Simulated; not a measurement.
# P: a trial structure relaxed, part 3 of 4

Where does P go from the start given, alpha-gallium type (Cmce, No. 64)?

DFT PBE, scalar-relativistic, plane waves, PAW. Earlier steps stand in the parts before.

### 4 Rough relaxation on the coarse mesh (candidate A)

File input.yaml:

```yaml
crystal:
  lattice:
    - [1.6894863943, -5.4588329758, 0.0]
    - [1.6894863943, 5.4588329758, 0.0]
    - [0.0, 0.0, 4.2853649205]
  atoms:
    - { symbol: P, position: [0.098929371, 0.901070629, 0.0772337868] }
    - { symbol: P, position: [0.598929371, 0.401070629, 0.4227662132] }
    - { symbol: P, position: [0.901070629, 0.098929371, 0.9227662132] }
    - { symbol: P, position: [0.401070629, 0.598929371, 0.5772337868] }
basis:
  ecutwfc: 420
kpoints:
  mp_grid: { grid: [6, 6, 4] }
hamiltonian:
  xc: pbe
scf:
  occupations: { method: gaussian, width: 0.1 }
  lower_state_search: "off"
output:
  forces: true
  stress: true
  eigenvalues: true
relax:
  adjacent_minimum: "off"
  f_tol: 0.04
  max_steps: 70
  cell: { stress_tol: 0.4 }
```

Log:

```text
Warning: RAYON_NUM_THREADS=1 ignored (pool sized by the plan → 1); use --threads N
Engine: dft, aarch64-unknown-linux-gnu
Pseudopotentials: kind: paw
Pseudopotential: P, paw, valence charge 5, recommended cutoff 420 eV (normal), P.paw
Functional definition: PBE
  parameter kappa = 0.804
  parameter beta = 0.06672455060314922
  exchange = pbe_x(kappa = kappa, mu = beta*pi^2/3)
  correlation = pbe_c(beta = beta)
Crystal: 4 atoms, lattice volume = 79.045 Å³
Basis set: ecut = 420 eV, 1537 PW (Γ), exchange–correlation on 80×80×60 points (8 copies of the dense FFT grid, shifted against one another)
Bands: 14, of which v1, the nominal top of the filled ones, is band 10 counted from 1 (9 counted from 0)
Symmetry: 8 space group operations
Space group: Cmce (ITA 64), of the structure as read, at distance tolerance 4.3e-5 Å
k-points: 39 of 144
Non-local potential: P, projectors of the file, l = 0: 2, l = 1: 2, l = 2: 2
PAW form: soft (Blöchl's): semilocal exchange-correlation on the pseudo side does not see the compensation charge
PAW one-centre angular grid: P, 110 points (default); XC on 64 Gauss nodes
Initial density: superposition of atomic densities (neutral atoms: chi_scale 0, normalization atom), corrected by the library's trained network
Initial wavefunctions: pseudopotential atomic-orbital guess
Functional: x = pbe(κ = 0.804, μ = 0.2195149727645171), c = pbe(β = 0.06672455060314922)
SCF iter   1: F=—  HF=-3022.655036 eV  |F-HF|=—  |Δ(HF+E_count)|=         —  Δρ=2.28e-3  dr2=3.35e-3  ethr=1.77e-3  ⟨swp⟩=7.3  Hψ=3979  notcnv=0
preconditioner: auto → none  [insulator: Δε(μ)=0.311 eV  Ē_g=8.838 eV  σ=0.100 eV  W_gap=0.97  n_scr=12 (ndim 8)  ℏωp=18.7 eV  f_vac=0.000  D(μ)=0.02/eV (n_scr^D=0)  ε∞_Penn≈5.5]
SCF iter   2: F=—  HF=-3022.654252 eV  |F-HF|=—  |Δ(HF+E_count)|=   7.84e-4  Δρ=9.07e-4  dr2=3.49e-4  ethr=1.67e-5  ⟨swp⟩=2.8  Hψ=1313  notcnv=0
SCF iter   3: F=—  HF=-3022.654334 eV  |F-HF|=—  |Δ(HF+E_count)|=   8.21e-5  Δρ=3.46e-4  dr2=5.59e-5  ethr=1.75e-6  ⟨swp⟩=2.6  Hψ=894  notcnv=0
SCF iter   4: F=—  HF=-3022.654374 eV  |F-HF|=—  |Δ(HF+E_count)|=   3.99e-5  Δρ=1.14e-4  dr2=2.29e-5  ethr=2.80e-7  ⟨swp⟩=2.9  Hψ=1147  notcnv=0
SCF iter   5: F=—  HF=-3022.654370 eV  |F-HF|=—  |Δ(HF+E_count)|=   3.75e-6  Δρ=3.40e-5  dr2=5.33e-7  ethr=1.14e-7  ⟨swp⟩=2.0  Hψ=813  notcnv=0
SCF iter   6: F=-3022.654371 eV  HF=-3022.654371 eV  |F-HF|=1.74e-8  |Δ(HF+E_count)|=   5.44e-7  Δρ=4.49e-6  dr2=2.94e-8  ethr=5.00e-10  ⟨swp⟩=8.7  Hψ=3299  notcnv=0
SCF 1 converged in 6 iterations: F = -3022.654371 eV  dr2 = 2.94e-8
relax step   1: F+E_penalty+E_count = -3022.65437066 eV  Δ(F+E_penalty+E_count) = +0.000e0 eV  max|allowed force component| = 3.435e-2 eV/Å  Δτ_max = 0.0000 Å  P = +0.116 GPa  Ω = 79.045 Å³  (6 SCF iters, dr2 threshold 1.00e-7 eV, accepted)
Crystal: 4 atoms, lattice volume = 80.380 Å³
Basis set: ecut = 420 eV, 1585 PW (Γ), exchange–correlation on 80×80×60 points (8 copies of the dense FFT grid, shifted against one another)
Initial density: handed on by an earlier stage of this run
Initial wavefunctions: those handed on with the density
iter 1 solved again at ethr=9.55e-6 eV; its pass at ethr=3.10e-3 eV (dr2=1.91e-3 eV) is discarded
SCF iter   1: F=—  HF=-3022.668603 eV  |F-HF|=—  |Δ(HF+E_count)|=         —  Δρ=1.71e-3  dr2=1.88e-3  ethr=9.55e-6  ⟨swp⟩=2.6  Hψ=4707  notcnv=0
preconditioner: auto → none  [insulator: Δε(μ)=0.190 eV  Ē_g=8.820 eV  σ=0.100 eV  W_gap=0.82  n_scr=12 (ndim 8)  ℏωp=18.5 eV  f_vac=0.000  D(μ)=0.07/eV (n_scr^D=0)  ε∞_Penn≈5.4]
SCF iter   2: F=—  HF=-3022.668449 eV  |F-HF|=—  |Δ(HF+E_count)|=   1.54e-4  Δρ=8.07e-4  dr2=3.21e-4  ethr=9.41e-6  ⟨swp⟩=2.3  Hψ=832  notcnv=0
SCF iter   3: F=—  HF=-3022.668505 eV  |F-HF|=—  |Δ(HF+E_count)|=   5.59e-5  Δρ=3.19e-4  dr2=1.03e-4  ethr=1.60e-6  ⟨swp⟩=2.0  Hψ=813  notcnv=0
SCF iter   4: F=—  HF=-3022.668496 eV  |F-HF|=—  |Δ(HF+E_count)|=   9.27e-6  Δρ=8.03e-5  dr2=4.23e-6  ethr=5.15e-7  ⟨swp⟩=2.0  Hψ=814  notcnv=0
iter 5 did not close the SCF: its close was put off for the readings that it lacked (scf_convergence_deferred on its scf_iter line)
SCF iter   5: F=-3022.668496 eV  HF=-3022.668496 eV  |F-HF|=2.08e-8  |Δ(HF+E_count)|=   4.83e-7  Δρ=1.38e-5  dr2=1.23e-7  ethr=2.11e-8  ⟨swp⟩=2.7  Hψ=1019  notcnv=0
SCF iter   6: F=-3022.668496 eV  HF=-3022.668496 eV  |F-HF|=1.46e-10  |Δ(HF+E_count)|=   4.82e-8  Δρ=1.94e-6  dr2=2.97e-9  ethr=6.15e-10  ⟨swp⟩=4.0  Hψ=2917  notcnv=0
SCF 2 converged in 6 iterations: F = -3022.668496 eV  dr2 = 2.97e-9
relax step   2: F+E_penalty+E_count = -3022.66849627 eV  Δ(F+E_penalty+E_count) = -1.413e-2 eV  max|allowed force component| = 1.264e-1 eV/Å  Δτ_max = 0.0125 Å  P = -0.013 GPa  Ω = 80.380 Å³  energy of the carried Pulay correction = -1.650e-4 eV  (6 SCF iters, dr2 threshold 4.00e-7 eV, accepted)
Crystal: 4 atoms, lattice volume = 85.250 Å³
Basis set: ecut = 420 eV, 1685 PW (Γ), exchange–correlation on 80×80×60 points (8 copies of the dense FFT grid, shifted against one another)
iter 1 solved again at ethr=6.95e-5 eV; its pass at ethr=3.10e-3 eV (dr2=1.39e-2 eV) is discarded
SCF iter   1: F=—  HF=-3022.668449 eV  |F-HF|=—  |Δ(HF+E_count)|=         —  Δρ=4.86e-3  dr2=1.29e-2  ethr=6.95e-5  ⟨swp⟩=2.2  Hψ=4747  notcnv=0
preconditioner: auto → none  [insulator: Δε(μ)=0.261 eV  Ē_g=8.772 eV  σ=0.100 eV  W_gap=0.93  n_scr=12 (ndim 8)  ℏωp=18.0 eV  f_vac=0.000  D(μ)=0.03/eV (n_scr^D=0)  ε∞_Penn≈5.2]
SCF iter   2: F=—  HF=-3022.667533 eV  |F-HF|=—  |Δ(HF+E_count)|=   9.16e-4  Δρ=2.26e-3  dr2=2.71e-3  ethr=6.45e-5  ⟨swp⟩=2.7  Hψ=828  notcnv=0
SCF iter   3: F=—  HF=-3022.667893 eV  |F-HF|=—  |Δ(HF+E_count)|=   3.60e-4  Δρ=7.57e-4  dr2=1.05e-3  ethr=1.35e-5  ⟨swp⟩=2.0  Hψ=812  notcnv=0
SCF iter   4: F=—  HF=-3022.667674 eV  |F-HF|=—  |Δ(HF+E_count)|=   2.19e-4  Δρ=1.50e-4  dr2=1.44e-5  ethr=5.25e-6  ⟨swp⟩=2.0  Hψ=818  notcnv=0
SCF iter   5: F=—  HF=-3022.667691 eV  |F-HF|=—  |Δ(HF+E_count)|=   1.74e-5  Δρ=2.58e-5  dr2=8.98e-7  ethr=7.21e-8  ⟨swp⟩=2.9  Hψ=1060  notcnv=0
SCF iter   6: F=-3022.667691 eV  HF=-3022.667691 eV  |F-HF|=5.91e-9  |Δ(HF+E_count)|=   2.74e-9  Δρ=4.08e-6  dr2=9.80e-9  ethr=2.00e-9  ⟨swp⟩=8.1  Hψ=3120  notcnv=0
SCF 3 converged in 6 iterations: F = -3022.667691 eV  dr2 = 9.80e-9
relax step   3: F+E_penalty+E_count = -3022.66769110 eV  Δ(F+E_penalty+E_count) = +8.052e-4 eV  max|allowed force component| = 1.365e-1 eV/Å  Δτ_max = 0.0539 Å  P = -0.538 GPa  Ω = 85.250 Å³  energy of the carried Pulay correction = -7.483e-4 eV  (6 SCF iters, dr2 threshold 4.00e-7 eV, rejected (line search))
Crystal: 4 atoms, lattice volume = 82.413 Å³
Basis set: ecut = 420 eV, 1641 PW (Γ), exchange–correlation on 80×80×60 points (8 copies of the dense FFT grid, shifted against one another)
iter 1 solved again at ethr=2.21e-5 eV; its pass at ethr=3.10e-3 eV (dr2=4.42e-3 eV) is discarded
SCF iter   1: F=—  HF=-3022.677823 eV  |F-HF|=—  |Δ(HF+E_count)|=         —  Δρ=2.63e-3  dr2=4.46e-3  ethr=2.21e-5  ⟨swp⟩=2.1  Hψ=4568  notcnv=0
preconditioner: auto → Kerker (q_TF=auto, 2.155 Å⁻¹)  [metal: Δε(μ)=0.016 eV  Ē_g=8.829 eV  σ=0.100 eV  W_gap=0.09  n_scr=12 (ndim 8)  ℏωp=18.3 eV  f_vac=0.000  D(μ)=0.16/eV (n_scr^D=0)]
SCF iter   2: F=—  HF=-3022.677264 eV  |F-HF|=—  |Δ(HF+E_count)|=   5.59e-4  Δρ=1.57e-3  dr2=1.75e-3  ethr=2.21e-5  ⟨swp⟩=1.0  Hψ=546  notcnv=0
SCF iter   3: F=—  HF=-3022.677101 eV  |F-HF|=—  |Δ(HF+E_count)|=   1.63e-4  Δρ=2.86e-4  dr2=7.32e-5  ethr=8.74e-6  ⟨swp⟩=2.1  Hψ=850  notcnv=0
SCF iter   4: F=—  HF=-3022.677117 eV  |F-HF|=—  |Δ(HF+E_count)|=   1.58e-5  Δρ=7.79e-5  dr2=1.09e-5  ethr=3.66e-7  ⟨swp⟩=2.3  Hψ=901  notcnv=0
SCF iter   5: F=—  HF=-3022.677120 eV  |F-HF|=—  |Δ(HF+E_count)|=   3.57e-6  Δρ=4.35e-5  dr2=4.31e-6  ethr=5.44e-8  ⟨swp⟩=2.5  Hψ=828  notcnv=0
SCF iter   6: F=—  HF=-3022.677119 eV  |F-HF|=—  |Δ(HF+E_count)|=   1.05e-6  Δρ=1.90e-5  dr2=8.42e-7  ethr=2.15e-8  ⟨swp⟩=2.2  Hψ=852  notcnv=0
SCF iter   7: F=—  HF=-3022.677120 eV  |F-HF|=—  |Δ(HF+E_count)|=   7.34e-7  Δρ=2.49e-6  dr2=1.98e-8  ethr=4.21e-9  ⟨swp⟩=2.0  Hψ=802  notcnv=0
SCF iter   8: F=-3022.677120 eV  HF=-3022.677120 eV  |F-HF|=1.69e-10  |Δ(HF+E_count)|=   4.44e-9  Δρ=5.03e-7  dr2=4.93e-10  ethr=1.28e-11  ⟨swp⟩=7.1  Hψ=3075  notcnv=0
SCF 4 converged in 8 iterations: F = -3022.677120 eV  dr2 = 4.93e-10
relax step   4: F+E_penalty+E_count = -3022.67711978 eV  Δ(F+E_penalty+E_count) = -8.624e-3 eV  max|allowed force component| = 1.330e-2 eV/Å  Δτ_max = 0.0274 Å  P = +0.265 GPa  Ω = 82.413 Å³  energy of the carried Pulay correction = -4.078e-4 eV  (8 SCF iters, accepted)
Basis set: ecut = 420 eV, 1641 PW (Γ), exchange–correlation on 80×80×64 points (8 copies of the dense FFT grid, shifted against one another)
Initial wavefunctions: pseudopotential atomic-orbital guess (no wavefunctions were taken with the density)
iter 1 solved again at ethr=7.85e-7 eV; its pass at ethr=3.10e-3 eV (dr2=1.57e-4 eV) is discarded
SCF iter   1: F=—  HF=-3022.678126 eV  |F-HF|=—  |Δ(HF+E_count)|=         —  Δρ=6.47e-5  dr2=3.25e-7  ethr=7.85e-7  ⟨swp⟩=4.0  Hψ=5846  notcnv=0
eigensolver tolerance schedule: the retry pair's looser diagonalisation over-reported the residual by 481.68 of it (diagonalisation noise at 0.14 of the residual, at the tolerance the schedule requests for it); recorded, not acted on — ethr = c·dr2/N_el stays at c = 1.0e-1
preconditioner: auto → Kerker (q_TF=auto, 2.155 Å⁻¹)  [metal: Δε(μ)=0.010 eV  Ē_g=8.828 eV  σ=0.100 eV  W_gap=0.06  n_scr=12 (ndim 8)  ℏωp=18.3 eV  f_vac=0.000  D(μ)=0.16/eV (n_scr^D=0)]
SCF iter   2: F=—  HF=-3022.678132 eV  |F-HF|=—  |Δ(HF+E_count)|=   6.35e-6  Δρ=3.45e-5  dr2=9.46e-8  ethr=1.63e-9  ⟨swp⟩=3.1  Hψ=1094  notcnv=0
SCF iter   3: F=-3022.678133 eV  HF=-3022.678133 eV  |F-HF|=1.59e-10  |Δ(HF+E_count)|=   1.07e-6  Δρ=9.17e-7  dr2=4.42e-10  ethr=1.28e-11  ⟨swp⟩=7.2  Hψ=3573  notcnv=0
SCF 5 converged in 3 iterations: F = -3022.678133 eV  dr2 = 4.42e-10
relax step   5: F+E_penalty+E_count = -3022.67813335 eV  Δ(F+E_penalty+E_count) = -1.014e-3 eV  max|allowed force component| = 1.325e-2 eV/Å  Δτ_max = 0.0000 Å  P = +0.292 GPa  Ω = 82.413 Å³  stress off target by 3.28e-1 GPa  SCF on the basis re-selected at this cell (its energy is not comparable with the rows above)  (3 SCF iters)
basis re-selected at this cell: Δ(F+E_penalty+E_count) = -1.014e-3 eV, ΔP = +0.027 GPa vs the last step (what re-selecting the basis moved, of the pressure what is left beyond the Pulay correction that the steps carried, after the strain that the cell walked since its last selection, with what the two solves' SCF thresholds leave and, on support functions, any second-order correction that the steps lacked; it is no measure of the basis error at this ecutwfc). The dense FFT grid was sized anew with the basis: this SCF ran on 40×40×32 points, the steps before it on 40×40×30, so part of this shift can come from that change (see relax.cell in the input reference). This SCF's stress stands 3.28e-1 GPa from its target on what of the cell is left free (relax.cell.stress_tol is 4.00e-1 GPa) and its largest allowed force component is 1.32e-2 eV/Å (relax.f_tol is 4.00e-2 eV/Å): within both
SCF converged after 3 iterations
Free energy (F): -3022.678133 eV
Harris-Foulkes:  -3022.678133 eV  (|F-HF|=1.59e-10)
Internal energy: -3022.677350 eV  (E = F + TS)
E sigma→0 (E₀):  -3022.677742 eV
Entropy (-TS):   -0.000783 eV (-0.196 meV/atom)
Fermi energy:    6.729639 eV
--- Per-component energies (eV) ---
  E_band       = 0.233042
  E_kinetic    = 278.799187
  E_local      = -336.984908  (includes V_loc(G=0)·N_el)
  E_nonlocal   = 135.524198
  E_hartree    = 97.057244
  E_xc         = -244.520312
  E_vxc        = -241.133149  (∫ρ·V_xc dr)
  E_paw        = -2277.279075  (= ΣΔE_a)
  E_vpaw       = -30.086535  (= ΣTr[D̂ρ^β])
  E_aug_tail   = 0.000013  (compensation charges beyond the density's cutoff)
  E_ewald      = -675.273697
  E_smearing   = -0.000783  (= −TS)
  E_closure    = 0.000000  (closes the sum)
  Σ components = -3022.678133   (vs F -3022.678133, Δ=0.00e0)
--- Forces (eV/Å), atoms counted from 1 ---
  atom   1  P      0.00000000    -0.00845710     0.01324994
  atom   2  P     -0.00000000    -0.00845710    -0.01324994
  atom   3  P     -0.00000000     0.00845710    -0.01324994
  atom   4  P      0.00000000     0.00845710     0.01324994
  max |Σ_I F_I| component: 2.17e-19 eV/Å
--- Stress (GPa, compression-positive) ---
        0.327849      -0.000000       0.000000
       -0.000000       0.261018      -0.000000
        0.000000      -0.000000       0.287282
  P = ⅓ Tr σ = 0.2920 GPa (2.920 kbar)
--- Band table (eV; the first three rows and the last of 39) ---
  k-point 0: bands = ["-8.8974", "-6.1273", "-2.8959", "0.0809", "1.7994", "1.8747", "2.7755", "3.9826", "4.2937", "5.5878", "7.4354", "7.8212", "8.6706", "9.5726"]
  k-point 1: bands = ["-8.5710", "-6.6022", "-2.8789", "-0.6255", "1.4578", "3.0163", "3.0690", "4.0926", "4.1326", "5.4508", "8.0584", "8.1512", "9.1474", "9.2533"]
  k-point 2: bands = ["-7.6778", "-7.6778", "-2.0865", "-2.0865", "2.3764", "2.3764", "3.6054", "3.6054", "5.2416", "5.2416", "8.1662", "8.1662", "9.4888", "9.4888"]
  k-point 38: bands = ["-7.6191", "-7.6191", "-2.5673", "-2.5673", "3.5797", "3.5797", "3.9361", "3.9361", "4.9518", "4.9518", "8.1372", "8.1372", "9.2118", "9.2118"]
--- Relaxed structure (4 steps of the walk, 3 accepted, 1 SCFs on fresh bases) ---
  F+E_penalty+E_count = -3022.67813335 eV   max|allowed force component| = 1.325e-2 eV/Å   (the final SCF, on the basis selected at the relaxed cell)
  cell:  # Å, volume = 82.4134 Å³
    - [1.660670796147962, -5.524809000088877, -2.335991861802019e-33]
    - [1.660670796147962, 5.524809000088877, 2.5634452106304062e-33]
    - [2.8846654385851803e-34, 1.9231102923901198e-33, 4.491248006728248]
  atoms:
    - { symbol: P, position: [0.09636491988279555, 0.9036350801172044, 0.08387348281226953] }
    - { symbol: P, position: [0.5963649198827955, 0.4036350801172043, 0.41612651718773064] }
    - { symbol: P, position: [0.9036350801172044, 0.09636491988279555, 0.9161265171877306] }
    - { symbol: P, position: [0.4036350801172043, 0.5963649198827955, 0.5838734828122697] }
```

Run time: 15 s. Hardware: 1 thread of an Arm CPU, shared host; peak memory 0.35 GiB.

Step by step:

| step | energy from step 1 (eV/cell) | largest force component (eV/Å) | pressure (GPa) | volume (Å³) |
| --- | --- | --- | --- | --- |
| 1 | 0.0000 | 0.0344 | 0.12 | 79.04 |
| 2 | -0.0141 | 0.1264 | -0.01 | 80.38 |
| 3 | -0.0133 | 0.1365 | -0.54 | 85.25 |
| 4 | -0.0227 | 0.0133 | 0.26 | 82.41 |
| 5 | -0.0238 | 0.0132 | 0.29 | 82.41 |

Step 1 is the start. Step 5 repeats the geometry before it on a plane-wave basis chosen anew for that cell, so its energy need not be comparable with the rows above. The walk judges its steps with a correction for the finite basis (Pulay term) that this column leaves out, so accepted steps can climb here and lower ones be refused.

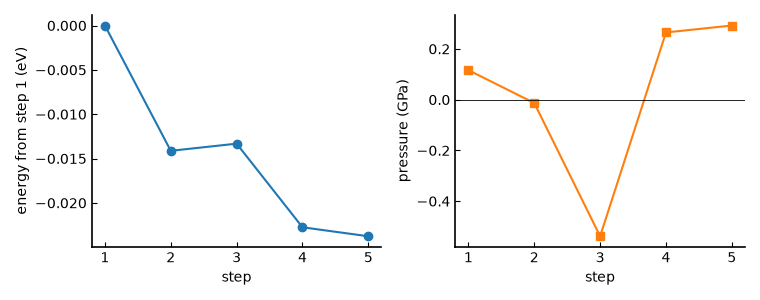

Energy and pressure along the relaxation.

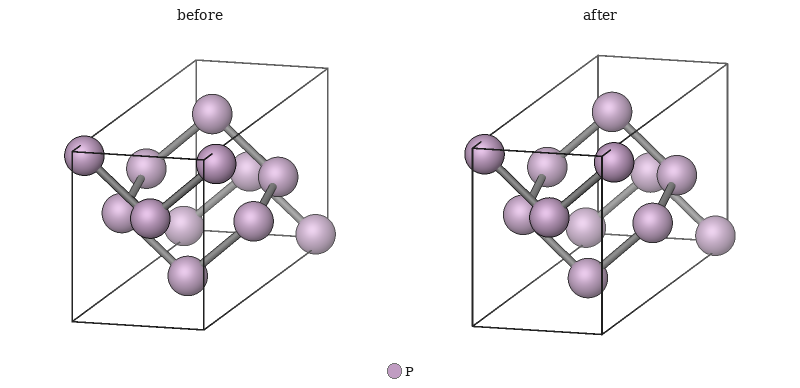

The structure before (left) and after (right) the relaxation, drawn at the same scale.

Lengths and angles in the start's conventional setting:

|  | before | after | change |
| --- | --- | --- | --- |
| a (Å) | 3.379 | 3.321 | -1.7 % |
| b (Å) | 10.918 | 11.050 | +1.2 % |
| c (Å) | 4.285 | 4.491 | +4.8 % |
| volume (Å³/atom) | 19.76 | 20.60 | +4.3 % |
| shortest distance (Å) | 2.247 | 2.233 | -0.6 % |
| space group (0.01 Å) | Cmce | Cmce | same |

Forces and stress were held to the start's 8 operations: a distortion of lower symmetry was not tested.

(Continued in part 4 of 4.)
